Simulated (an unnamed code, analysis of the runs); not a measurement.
# A homologous series of junctions, from chain of 1 furan ring with thiolate ends, between Au (111) faces with adatoms, part 3 of 4

How fast does the conductance fall as the molecule grows?

unnamed code; DFT PBE, plane waves, PAW; relaxation of a junction, electrodes held but for their tips (the session's first sound run).

So far, conductance of the junction (G₀): step 3 (transmission, 83 atoms, molecule oligofuran 1, thiolate …) 0.858.

## Step 5: Relaxing the junction, 90 atoms, molecule oligofuran 2, thiolate ends, units 2

This step: DFT PBE, plane waves, PAW; relaxation of a junction, electrodes held but for their tips (unnamed code).

System of this step: chain of 2 furan rings with thiolate ends, between Au (111) faces with adatoms. The cell holds 90 atoms: 74 Au, 2 S, 8 C, 2 O and 4 H. Cell: a = 8.825 Å, b = 8.825 Å, c = 30.900 Å, α = 90.0°, β = 90.0°, γ = 60.0°. Electrodes: Au (111) 3x3 face with an adatom; the apex atoms were set 9.620 Å apart; the free molecule is Sc1ccc(-c2ccc(S)o2)o1. Regions: lower lead, 37 atoms (37 Au); bridge, 16 atoms (2 S, 8 C, 2 O and 4 H); upper lead, 37 atoms (37 Au). The structure is stacked along c, and the current runs across the ab planes.

The bridge and the electrodes' tips relax, while 72 atoms stay at the lead's spacing, so that the ends still repeat as a lead.

The input, input.yaml:

```yaml
crystal:
  lattice:
    - [8.8246926292, 0.0, 0.0]
    - [4.4123463146, 7.6424079975, 0.0]
    - [0.0, 0.0, 30.8998134445]
  atoms:
    - { symbol: Au, position: [0.722222222, 0.722222222, 0.0] }
    - { symbol: Au, position: [0.722222222, 0.055555556, 0.0] }
    - { symbol: Au, position: [0.722222222, 0.388888889, 0.0] }
    - { symbol: Au, position: [0.055555556, 0.722222222, 0.0] }
    - { symbol: Au, position: [0.055555556, 0.055555556, 0.0] }
    - { symbol: Au, position: [0.055555556, 0.388888889, 0.0] }
    - { symbol: Au, position: [0.388888889, 0.722222222, 0.0] }
    - { symbol: Au, position: [0.388888889, 0.055555556, 0.0] }
    - { symbol: Au, position: [0.388888889, 0.388888889, 0.0] }
    - { symbol: Au, position: [0.833333333, 0.833333333, 0.077727884] }
    - { symbol: Au, position: [0.833333333, 0.166666667, 0.077727884] }
    - { symbol: Au, position: [0.833333333, 0.5, 0.077727884] }
    - { symbol: Au, position: [0.166666667, 0.833333333, 0.077727884] }
    - { symbol: Au, position: [0.166666667, 0.166666667, 0.077727884] }
    - { symbol: Au, position: [0.166666667, 0.5, 0.077727884] }
    - { symbol: Au, position: [0.5, 0.833333333, 0.077727884] }
    - { symbol: Au, position: [0.5, 0.166666667, 0.077727884] }
    - { symbol: Au, position: [0.5, 0.5, 0.077727884] }
    - { symbol: Au, position: [0.944444444, 0.944444444, 0.155455768] }
    - { symbol: Au, position: [0.944444444, 0.277777778, 0.155455768] }
    - { symbol: Au, position: [0.944444444, 0.611111111, 0.155455768] }
    - { symbol: Au, position: [0.277777778, 0.944444444, 0.155455768] }
    - { symbol: Au, position: [0.277777778, 0.277777778, 0.155455768] }
    - { symbol: Au, position: [0.277777778, 0.611111111, 0.155455768] }
    - { symbol: Au, position: [0.611111111, 0.944444444, 0.155455768] }
    - { symbol: Au, position: [0.611111111, 0.277777778, 0.155455768] }
    - { symbol: Au, position: [0.611111111, 0.611111111, 0.155455768] }
    - { symbol: Au, position: [0.055555556, 0.055555556, 0.233183652] }
    - { symbol: Au, position: [0.055555556, 0.388888889, 0.233183652] }
    - { symbol: Au, position: [0.055555556, 0.722222222, 0.233183652] }
    - { symbol: Au, position: [0.388888889, 0.055555556, 0.233183652] }
    - { symbol: Au, position: [0.388888889, 0.388888889, 0.233183652] }
    - { symbol: Au, position: [0.388888889, 0.722222222, 0.233183652] }
    - { symbol: Au, position: [0.722222222, 0.055555556, 0.233183652] }
    - { symbol: Au, position: [0.722222222, 0.388888889, 0.233183652] }
    - { symbol: Au, position: [0.722222222, 0.722222222, 0.233183652] }
    - { symbol: Au, position: [0.5, 0.5, 0.305470585] }
    - { symbol: S, position: [0.73979819, 0.500002029, 0.336689042] }
    - { symbol: C, position: [0.684846561, 0.500001489, 0.390773195] }
    - { symbol: C, position: [0.540747441, 0.500000972, 0.407999932] }
    - { symbol: C, position: [0.557930891, 0.500000544, 0.453569868] }
    - { symbol: C, position: [0.711820529, 0.500000869, 0.462063288] }
    - { symbol: O, position: [0.788401678, 0.500001521, 0.423500083] }
    - { symbol: C, position: [0.786607145, 0.500000715, 0.503172738] }
    - { symbol: C, position: [0.940582594, 0.500000922, 0.511592833] }
    - { symbol: C, position: [0.958060831, 0.500000444, 0.557132847] }
    - { symbol: C, position: [0.814133299, 0.50000011, 0.574379909] }
    - { symbol: O, position: [0.710110479, 0.500000323, 0.541788653] }
    - { symbol: S, position: [0.760347864, 0.499999337, 0.628479098] }
    - { symbol: H, position: [0.435657118, 0.500000975, 0.390039819] }
    - { symbol: H, position: [0.469130201, 0.500000172, 0.477695929] }
    - { symbol: H, position: [0.02923967, 0.500001239, 0.487413798] }
    - { symbol: H, position: [0.062928899, 0.500000384, 0.5752177] }
    - { symbol: Au, position: [0.5, 0.5, 0.616801531] }
    - { symbol: Au, position: [0.277777778, 0.277777778, 0.689088463] }
    - { symbol: Au, position: [0.277777778, 0.611111111, 0.689088463] }
    - { symbol: Au, position: [0.277777778, 0.944444444, 0.689088463] }
    - { symbol: Au, position: [0.611111111, 0.277777778, 0.689088463] }
    - { symbol: Au, position: [0.611111111, 0.611111111, 0.689088463] }
    - { symbol: Au, position: [0.611111111, 0.944444444, 0.689088463] }
    - { symbol: Au, position: [0.944444444, 0.277777778, 0.689088463] }
    - { symbol: Au, position: [0.944444444, 0.611111111, 0.689088463] }
    - { symbol: Au, position: [0.944444444, 0.944444444, 0.689088463] }
    - { symbol: Au, position: [0.388888889, 0.388888889, 0.766816348] }
    - { symbol: Au, position: [0.388888889, 0.722222222, 0.766816348] }
    - { symbol: Au, position: [0.388888889, 0.055555556, 0.766816348] }
    - { symbol: Au, position: [0.722222222, 0.388888889, 0.766816348] }
    - { symbol: Au, position: [0.722222222, 0.722222222, 0.766816348] }
    - { symbol: Au, position: [0.722222222, 0.055555556, 0.766816348] }
    - { symbol: Au, position: [0.055555556, 0.388888889, 0.766816348] }
    - { symbol: Au, position: [0.055555556, 0.722222222, 0.766816348] }
    - { symbol: Au, position: [0.055555556, 0.055555556, 0.766816348] }
    - { symbol: Au, position: [0.5, 0.5, 0.844544232] }
    - { symbol: Au, position: [0.5, 0.833333333, 0.844544232] }
    - { symbol: Au, position: [0.5, 0.166666667, 0.844544232] }
    - { symbol: Au, position: [0.833333333, 0.5, 0.844544232] }
    - { symbol: Au, position: [0.833333333, 0.833333333, 0.844544232] }
    - { symbol: Au, position: [0.833333333, 0.166666667, 0.844544232] }
    - { symbol: Au, position: [0.166666667, 0.5, 0.844544232] }
    - { symbol: Au, position: [0.166666667, 0.833333333, 0.844544232] }
    - { symbol: Au, position: [0.166666667, 0.166666667, 0.844544232] }
    - { symbol: Au, position: [0.611111111, 0.611111111, 0.922272116] }
    - { symbol: Au, position: [0.611111111, 0.944444444, 0.922272116] }
    - { symbol: Au, position: [0.611111111, 0.277777778, 0.922272116] }
    - { symbol: Au, position: [0.944444444, 0.611111111, 0.922272116] }
    - { symbol: Au, position: [0.944444444, 0.944444444, 0.922272116] }
    - { symbol: Au, position: [0.944444444, 0.277777778, 0.922272116] }
    - { symbol: Au, position: [0.277777778, 0.611111111, 0.922272116] }
    - { symbol: Au, position: [0.277777778, 0.944444444, 0.922272116] }
    - { symbol: Au, position: [0.277777778, 0.277777778, 0.922272116] }
kpoints:
  mp_grid: { grid: [2, 2, 1] }
scf:
  occupations: { method: fermi_dirac, width: 0.1 }
hamiltonian:
  xc: pbe
relax:
  constraints:
    - { sites: [0, 1, 2, 3, 4, 5, 6, 7, 8, 9, 10, 11, 12, 13, 14, 15, 16, 17, 18, 19, 20, 21, 22, 23, 24, 25, 26, 27, 28, 29, 30, 31, 32, 33, 34, 35, 54, 55, 56, 57, 58, 59, 60, 61, 62, 63, 64, 65, 66, 67, 68, 69, 70, 71, 72, 73, 74, 75, 76, 77, 78, 79, 80, 81, 82, 83, 84, 85, 86, 87, 88, 89] }
  f_tol: 0.05
  max_steps: 35
```

On the command line:

```sh
$ dft run input.yaml --threads 16 --pin off --max-ram 61440MiB --backend cuda --events-out ev --progress --plain --runs-dir out --max-vram 78GiB
```

Numbers of over 12 decimals in the logs are rounded to 6 here.

Log:

```text
[...]
Crystal: 90 atoms, lattice volume = 2083.942 Å³
Basis set: ecut = 420 eV, 40765 PW (Γ), exchange–correlation on 120×120×432 points (8 copies of the dense FFT grid, shifted against one another)
Bands: 880, of which v1, the nominal top of the filled ones, is band 733 counted from 1 (732 counted from 0)
Symmetry: 1 space group operations
[...]
k-points: 4
[...]
- { symbol: O, position: [0.573611, 0.489676, 0.516450] }
    - { symbol: S, position: [0.771856, 0.316920, 0.582898] }
    - { symbol: H, position: [0.00427329, 0.809500, 0.424814] }
    - { symbol: H, position: [0.204572, 0.711383, 0.498018] }
    - { symbol: H, position: [-0.197794, 0.426110, 0.426777] }
    - { symbol: H, position: [-0.00041491, 0.273184, 0.498849] }
[...]
- { symbol: Au, position: [0.944444, 0.277778, 0.922272116] }
    - { symbol: Au, position: [0.277777778, 0.611111, 0.922272116] }
    - { symbol: Au, position: [0.277778, 0.944444, 0.922272116] }
    - { symbol: Au, position: [0.277777778, 0.277778, 0.922272116] }
```

Elapsed: 86 s, on 1 × NVIDIA GB200 with 16 threads of Arm Neoverse V2, shared host; peak memory 1.9 GiB.

The steps of the relaxation (22 of 35):

| step | energy less that of the first step (eV) | largest force component (eV/Å) |
| --- | --- | --- |
| 1 | 0.0000 | 3.1659 |
| 3 | -1.1358 | 0.9052 |
| 4 | -1.2683 | 0.4970 |
| 6 | -1.4079 | 0.1821 |
| 7 | -1.4729 | 0.1902 |
| 9 | -1.6014 | 0.2125 |
| 11 | -1.7079 | 0.1509 |
| 12 | -1.7362 | 0.1374 |
| 14 | -1.7736 | 0.1609 |
| 16 | -1.8018 | 0.1394 |
| 17 | -1.8162 | 0.1136 |
| 19 | -1.8414 | 0.1401 |
| 20 | -1.8570 | 0.1371 |
| 22 | -1.8959 | 0.1525 |
| 24 | -1.9414 | 0.2296 |
| 25 | -1.9662 | 0.2751 |
| 27 | -2.0155 | 0.2499 |
| 29 | -2.0603 | 0.1543 |
| 30 | -2.0755 | 0.1449 |
| 32 | -2.0905 | 0.1252 |
| 33 | -2.0948 | 0.1164 |
| 35 | -2.0967 | 0.0296 |

The atoms that moved most (Å):

| atom | dx | dy | dz | length |
| --- | --- | --- | --- | --- |
| S38 | -3.695 | 1.453 | 0.037 | 3.970 |
| H50 | -2.441 | 2.365 | 1.075 | 3.565 |
| H53 | -1.560 | -1.733 | -2.360 | 3.318 |
| C39 | -2.940 | 1.387 | 0.034 | 3.251 |
| C40 | -2.425 | 1.836 | 0.592 | 3.099 |
| H52 | -2.330 | -0.565 | -1.874 | 3.042 |
| O43 | -2.722 | 0.764 | -0.519 | 2.875 |
| C46 | -1.541 | -1.144 | -1.874 | 2.683 |

The largest force component on a free atom ends at 0.030 eV/Å, under the limit of 0.05. The apex atoms end 9.79 Å apart, and their nearest bridge atoms lie at 2.37 Å (Au–S) and 2.37 Å (Au–S).

## Step 6: The open system, 90 atoms, molecule oligofuran 2, thiolate ends, units 2

This step: DFT PBE, plane waves, PAW; transmission of a junction between electrodes (unnamed code).

The transmission is computed for this geometry in the same way.

input.yaml, as its differences from that of step 5:

```diff
@@ -42,20 +42,20 @@
     - { symbol: Au, position: [0.722222222, 0.722222222, 0.233183652] }
-    - { symbol: Au, position: [0.5, 0.5, 0.305470585] }
-    - { symbol: S, position: [0.73979819, 0.500002029, 0.336689042] }
-    - { symbol: C, position: [0.684846561, 0.500001489, 0.390773195] }
-    - { symbol: C, position: [0.540747441, 0.500000972, 0.407999932] }
-    - { symbol: C, position: [0.557930891, 0.500000544, 0.453569868] }
-    - { symbol: C, position: [0.711820529, 0.500000869, 0.462063288] }
-    - { symbol: O, position: [0.788401678, 0.500001521, 0.423500083] }
-    - { symbol: C, position: [0.786607145, 0.500000715, 0.503172738] }
-    - { symbol: C, position: [0.940582594, 0.500000922, 0.511592833] }
-    - { symbol: C, position: [0.958060831, 0.500000444, 0.557132847] }
-    - { symbol: C, position: [0.814133299, 0.50000011, 0.574379909] }
-    - { symbol: O, position: [0.710110479, 0.500000323, 0.541788653] }
-    - { symbol: S, position: [0.760347864, 0.499999337, 0.628479098] }
-    - { symbol: H, position: [0.435657118, 0.500000975, 0.390039819] }
-    - { symbol: H, position: [0.469130201, 0.500000172, 0.477695929] }
-    - { symbol: H, position: [0.02923967, 0.500001239, 0.487413798] }
-    - { symbol: H, position: [0.062928899, 0.500000384, 0.5752177] }
-    - { symbol: Au, position: [0.5, 0.5, 0.616801531] }
+    - { symbol: Au, position: [0.4960264114, 0.5068300775, 0.3028574264] }
+    - { symbol: S, position: [0.2260645074, 0.6900847903, 0.3378894487] }
+    - { symbol: C, position: [0.2609553942, 0.6814480056, 0.3918719757] }
+    - { symbol: C, position: [0.1457914796, 0.7402326522, 0.4271577269] }
+    - { symbol: C, position: [0.2483490423, 0.6899487746, 0.4646392295] }
+    - { symbol: C, position: [0.4225393393, 0.6028068309, 0.4510281559] }
+    - { symbol: O, position: [0.429974197, 0.5999155933, 0.406692595] }
+    - { symbol: C, position: [0.5826393122, 0.5129989673, 0.4728695286] }
+    - { symbol: C, position: [0.75722577, 0.428884093, 0.4595927235] }
+    - { symbol: C, position: [0.8582592255, 0.3502795365, 0.4964937249] }
+    - { symbol: C, position: [0.7417813059, 0.386993135, 0.5309693164] }
+    - { symbol: O, position: [0.5736114987, 0.4896759721, 0.5164502039] }
+    - { symbol: S, position: [0.7718559489, 0.3169195377, 0.5828984464] }
+    - { symbol: H, position: [0.0042732904, 0.8094996455, 0.4248136659] }
+    - { symbol: H, position: [0.2045716022, 0.7113825436, 0.4980177402] }
+    - { symbol: H, position: [-0.1977942904, 0.4261095487, 0.4267769385] }
+    - { symbol: H, position: [-0.0004149102, 0.2731843618, 0.4988493477] }
+    - { symbol: Au, position: [0.5047667073, 0.4940761747, 0.6196364898] }
     - { symbol: Au, position: [0.277777778, 0.277777778, 0.689088463] }
@@ -97,3 +97,3 @@
 kpoints:
-  mp_grid: { grid: [2, 2, 1] }
+  mp_grid: { grid: [4, 4, 1] }
 scf:
@@ -102,6 +102,7 @@
   xc: pbe
-relax:
-  constraints:
-    - { sites: [0, 1, 2, 3, 4, 5, 6, 7, 8, 9, 10, 11, 12, 13, 14, 15, 16, 17, 18, 19, 20, 21, 22, 23, 24, 25, 26, 27, 28, 29, 30, 31, 32, 33, 34, 35, 54, 55, 56, 57, 58, 59, 60, 61, 62, 63, 64, 65, 66, 67, 68, 69, 70, 71, 72, 73, 74, 75, 76, 77, 78, 79, 80, 81, 82, 83, 84, 85, 86, 87, 88, 89] }
-  f_tol: 0.05
-  max_steps: 35
+output:
+  transmission: { leads: [[81, 0]], e_range: [-0.7, 0.7], de: 0.035, kmesh: [4, 4] }
+  dos: { projected: true, e_range: [-5, 4] }
+  write_potential: true
+  write_density: true
+  volumetric_format: npy
```

Log:

```text
[...]
Crystal: 90 atoms, lattice volume = 2083.942 Å³
Basis set: ecut = 420 eV, 40765 PW (Γ)
Bands: 880, of which v1, the nominal top of the filled ones, is band 733 counted from 1 (732 counted from 0)
Symmetry: 1 space group operations
[...]
k-points: 10 of 16 (time reversal used)
[...]
transmission: 153 of 480 steps passed
[...]
SCF converged after 11 iterations
[...]
--- Transmission ---
  basis      : 595 plane waves across, 48 finite elements along
  points     : 10, standing for a mesh of 4 x 4
  on the GPU : 10 of these points
[...]
filled         : 3.8 meV over the level at which it is neutral
    channels       : 7.687500e0 a spin
[...]
junction   : crystal 0 to crystal 0, -0.50 to 28.00 Å
    transmission   : 8.543230e-1 a spin
[...]
resistance     : 1.1342e-2 Ω µm² beyond half of each lead's own
```

Wall time 3.9 min (1 × NVIDIA GB200 with 16 threads); peak memory 19 GiB.

The transmission, one spin by energy, zero at the Fermi level:

| energy (eV) | transmission, one spin |
| --- | --- |
| -0.700 | 0.0342 |
| -0.595 | 0.0314 |
| -0.490 | 0.0338 |
| -0.385 | 0.0462 |
| -0.280 | 0.0733 |
| -0.175 | 0.159 |
| -0.070 | 0.621 |
| -0.035 | 0.895 |
| 0.000 | 0.854 |
| 0.070 | 0.307 |
| 0.175 | 0.0864 |
| 0.280 | 0.0556 |
| 0.385 | 0.0253 |
| 0.490 | 0.0140 |
| 0.595 | 0.00965 |
| 0.700 | 0.00751 |

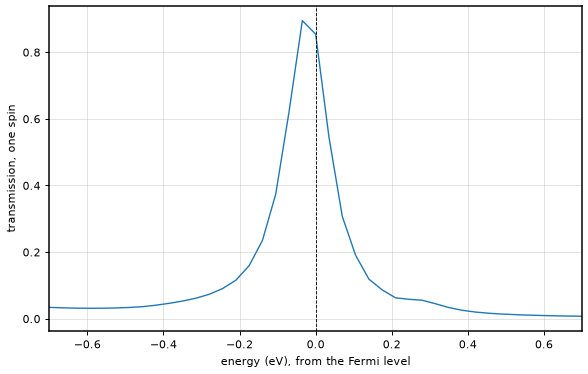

Transmission, one spin against energy.

The conductance is 0.698 G₀; the transmission at the nearest energy alone would give 0.854 G₀, so T(E) varies within the thermal window. The conductance is 0.81 times that of the last run that gave one. The lead's Hamiltonian steps by 25.2 meV, which the program calls too much for a lead. The largest term of the program's error estimate is 47 %, from the steps of its leads' Hamiltonians or their offsets.

## Step 7: Conductance and thermopower from T(E), 90 atoms

This step: Landauer integrals over the computed T(E), interpolated linearly between its energies (analysis of the runs above).

The thermopower is 22.9 μV/K. The Lorenz ratio is 0.61, where the Wiedemann-Franz law gives 1. These values rest on a semilocal level alignment and on the mesh across the current. Moving the level by up to 0.1 eV either way gives -68 to 93 μV/K.

(Continued in part 4 of 4.)

[Logs are printed without paths, hosts, clocks, repeated set-up lines and the standing remarks that a program may print on its own settings, such as how far it seeks lower states.]

[Hosts, paths, dates, database ids (printed as entryN), source tags and the programs' standing remarks are cut or masked in the printed files.]
